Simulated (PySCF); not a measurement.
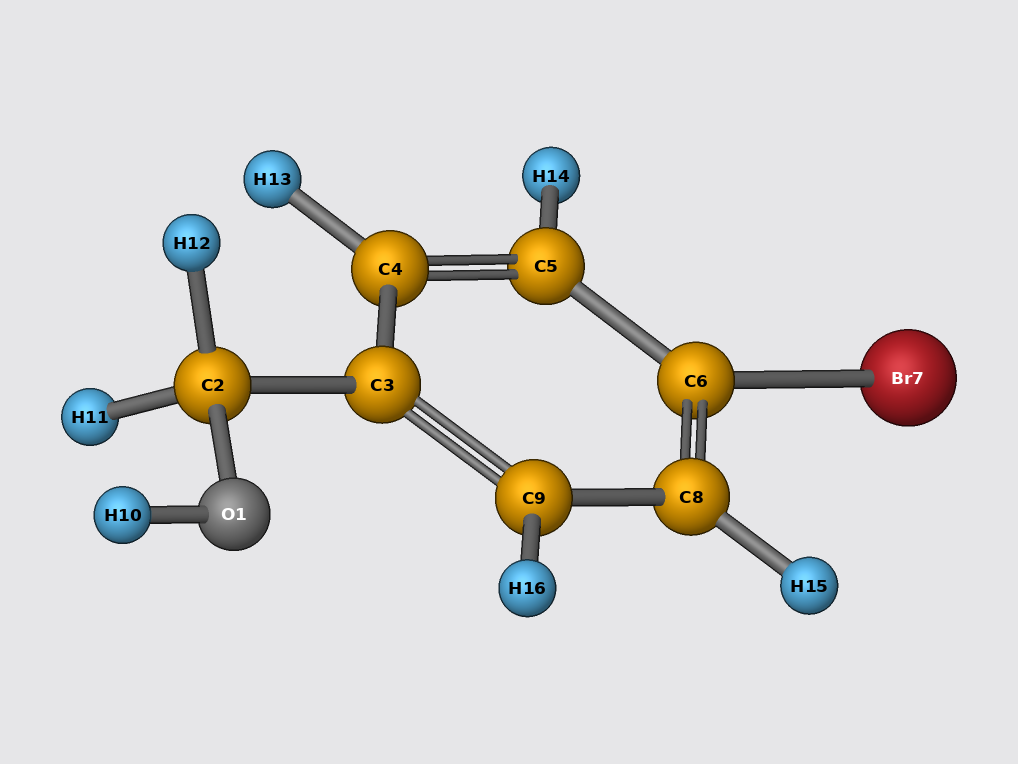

The questions are on isotropic NMR shieldings of the H atoms. The computed structure is the end point of a PBE0-D3(BJ)/def2-SVP optimisation. No frequency run is at hand to confirm it as a minimum. Properties computed with GIAO PBE0/pcSseg-1 NMR shielding, non-relativistic, IEF-PCM chloroform (PySCF 2.14.0).

List the isotropic NMR shieldings of the H atoms.

```json
{"atom": "H10", "σ (ppm)": "30.00"}
{"atom": "H11", "σ (ppm)": "26.19"}
{"atom": "H12", "σ (ppm)": "26.18"}
{"atom": "H13", "σ (ppm)": "23.95"}
{"atom": "H14", "σ (ppm)": "23.61"}
{"atom": "H15", "σ (ppm)": "23.52"}
{"atom": "H16", "σ (ppm)": "23.39"}
```

Timing: the PBE0/pcSseg-1 NMR shielding run behind this (16 atoms in its input) took 88 s of wall time on one thread (processor not recorded).
